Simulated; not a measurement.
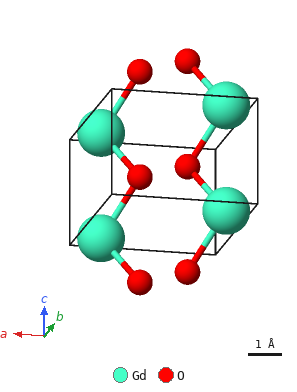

Starting structure of a crystal of GdO (a generated structure, set up in Cmmm) (coarse preliminary run). Style: ball-and-stick. Shown: the cell of the calculation, from a free direction.

Computed with an electronic-structure code, DFT PBE, scalar-relativistic, plane waves, PAW.

The input:
```yaml
crystal:
  lattice:
    - [3.03161798, -3.36783815, 0.0]
    - [3.03161798, 3.36783815, 0.0]
    - [0.0, 0.0, 3.44779789]
  atoms:
    - { symbol: Gd, position: [0.8327767, 0.1672233, 0.0], spin: -7.0 }
    - { symbol: Gd, position: [0.1672233, 0.8327767, 0.0], spin: 7.0 }
    - { symbol: O, position: [0.62660212, 0.37339788, 0.5] }
    - { symbol: O, position: [0.37339788, 0.62660212, 0.5] }
basis:
  ecutwfc: 420
kpoints:
  mp_grid: { grid: [4, 4, 6] }
hamiltonian:
  xc: pbe
scf:
  occupations: { method: gaussian, width: 0.1 }
  lower_state_search: "off"
output:
  forces: true
  stress: true
  eigenvalues: true
  populations: true
magnetization:
  spin_polarized: true
relax:
  adjacent_minimum: "off"
  f_tol: 0.04
  max_steps: 70
  cell: { stress_tol: 0.4 }
```

Launched with:
```bash
dft run input.yaml --threads 1 --pin off --max-ram 2560MiB --backend cpu --events-out ev --progress --plain --runs-dir out
```

**Where does the relaxation end?**

After 17 accepted moves (21 points after the start) the energy has fallen by 6.535 eV per cell of the calculation. The largest force component goes from 7.2 to 0.0031 eV/Å. The pressure goes from 15.84 to 0.09 GPa. The line search rejected the trial step at point 13 of the run. At 3 points the geometry stayed and the basis and grid were re-selected for the new cell (energy shift of 0.497 eV per cell of the calculation at most each time). The largest moves relative to the cell, 0.56 Å, are those of O3 and O4. O4 goes along [−1 1 0]. Largest moves by element: O 0.56 Å, Gd 0.52 Å. Cell: a = b 4.531 → 6.105 Å (+34.7 %), c 3.448 → 3.777 Å (+9.5 %), γ 96.0° → 100.1°. Volume +96.8 %. Some distances before and after: Gd1–Gd2 2.253 → 4.177 Å, O3–O4 1.706 → 3.494 Å, Gd1–Gd2 (another image) 3.230 → 3.952 Å, Gd1–Gd1 3.448 → 3.777 Å. Among the angles between lasting bonds that change: O3–Gd1–O3 102.3° → 131.8°, Gd1–O3–Gd1 102.3° → 131.8°. The space group stays Cmmm (No. 65). The run may lie on a higher electronic state than the lowest, so the end point isn't shown to be the ground-state structure. The run took 22 min on 1 thread of Intel(R) Xeon(R) Processor @ 2.50GHz (Skylake/Cascade Lake), with other jobs on the host, peak memory 0.57 GiB.

The structure at the end:

```
Gd O
1.0
     3.91948   -4.68080    0.00000
     3.91948    4.68080    0.00000
     0.00000    0.00000    3.77673
Gd O
2 2
Direct
  0.77689 0.22311 0.00000
  0.22311 0.77689 0.00000
  0.68663 0.31337 0.50000
  0.31337 0.68663 0.50000
```

After the run, drawn alike:

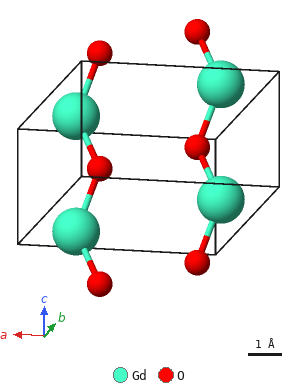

Limits of the set-up: layers or molecules are held without a dispersion correction, so their spacing is unreliable.
